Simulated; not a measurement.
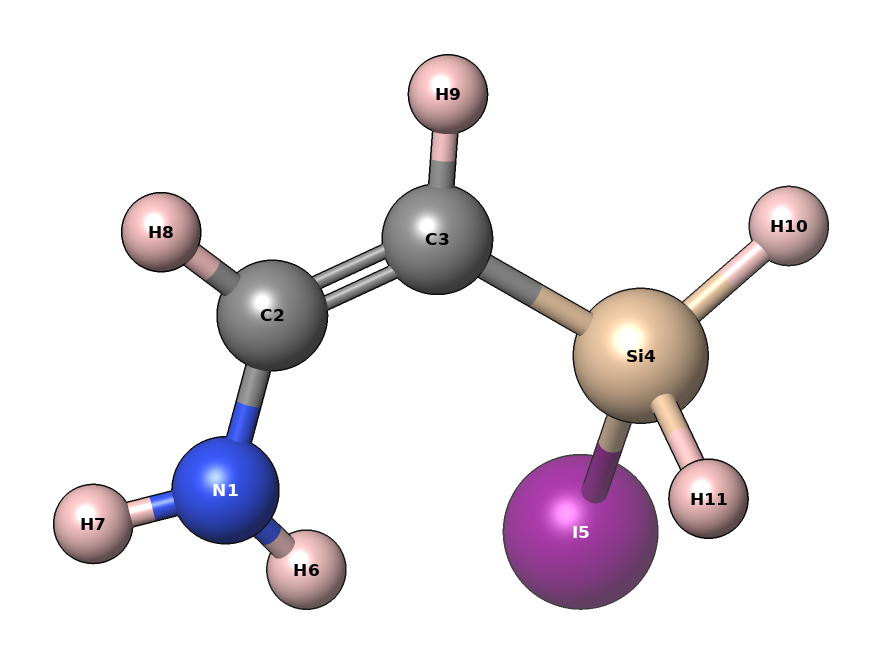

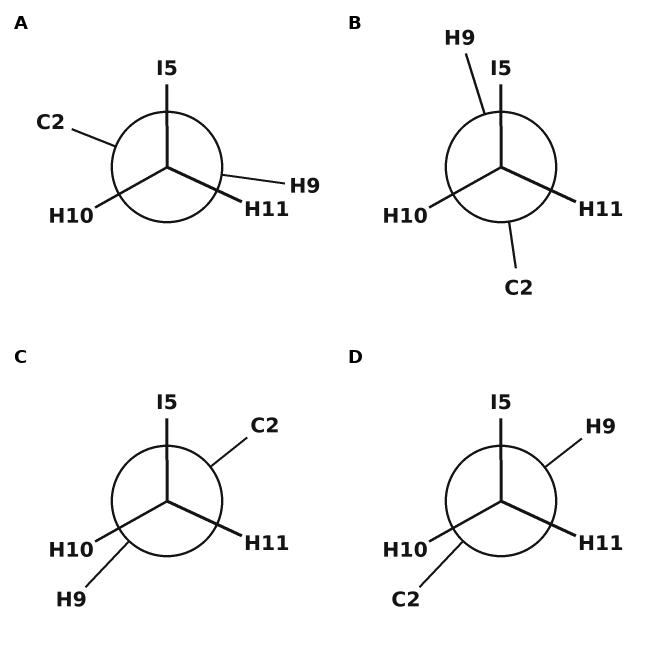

Atoms fade into the background with distance from the viewer. Bonds that would overlap in a projection are set slightly apart. The geometry was computed by an optimisation with PBE-D4/def2-SVP. No frequency run is at hand to confirm it as a minimum.

> Which Newman projection shows the view along Si4–C3, with Si4 in front?

C. The torsion angle I5–Si4–C3–C2 is 52°, synclinal (gauche).

Cost: the calculation behind this (11 atoms in its input) took 44 s of wall time on 4 threads of Arm Neoverse V1. The host was shared with other jobs. The program was a development build.
